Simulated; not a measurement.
**C$_{2}$H$_{6}$NaSi (charge +1): density, localisation and related maps**

```csv
atom,x (Å),y (Å),z (Å)
C,0.9135,-2.2497,0.1083
C,2.0813,-2.5987,-0.4565
Na,0.9150,0.0889,-1.2284
Si,0.7603,-1.1576,1.6417
H,0.0031,-2.6837,-0.3094
H,2.1315,-3.2719,-1.3080
H,3.0371,-2.2671,-0.0568
H,0.4035,0.2086,1.1009
H,-0.3394,-1.5906,2.5220
H,2.0744,-1.0333,2.3045
```

Geometry: B3LYP-D3(BJ)/6-311G**.

The calculation used isolated molecule in a Gaussian basis; Kohn-Sham density functional theory, functional PBE0.

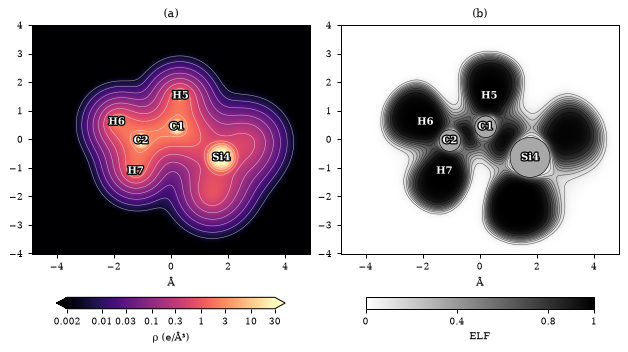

Figure 1. (a) electron density; (b) ELF on the plane of atoms Si4, C1 and H5. Grey discs cover the atomic cores in the ELF map.

**What does the map show?**

Atoms in the plane: C, Si and H. C–C (1.34 Å): ρ at the midpoint is about 2.3 e/Å³; the ELF peaks at about 0.95 between the atoms: a multiple bond. C–Si (1.89 Å): the density is about 0.93 e/Å³ at the midpoint; the ELF peaks at about 0.95 between the atoms, as expected for a shared electron pair. C–H (1.09 Å): ρ is about 2.1 e/Å³ halfway; the ELF climbs to about 1 towards the hydrogen, as it does in any bond to H (an ordinary covalent bond to hydrogen).

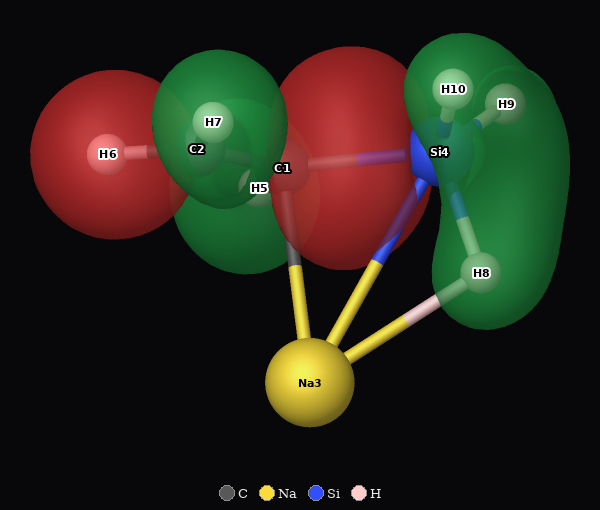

Figure 2. The HOMO−1 at ±0.08 Å⁻³ᐟ² (green and red are the two phases), seen across its widest extent.

**Where does this orbital lie, and at what energy?**

Its weight (Hirshfeld) is mainly on C1 (about 30 %), Si4 (about 20 %), C2 (about 15 %), H5 (about 10 %) and H6 (about 10 %). Its energy is −13.39 eV.

The run behind this (10 atoms in its input) needed 7.5 s of wall time on 2 threads of Intel Xeon at 2.7 GHz. The command was `dft run input.yaml --threads 2 --pin off --max-ram 4350MiB --events-out events.jsonl --progress --plain --runs-dir runs`. The host was shared, and the program was a development build.
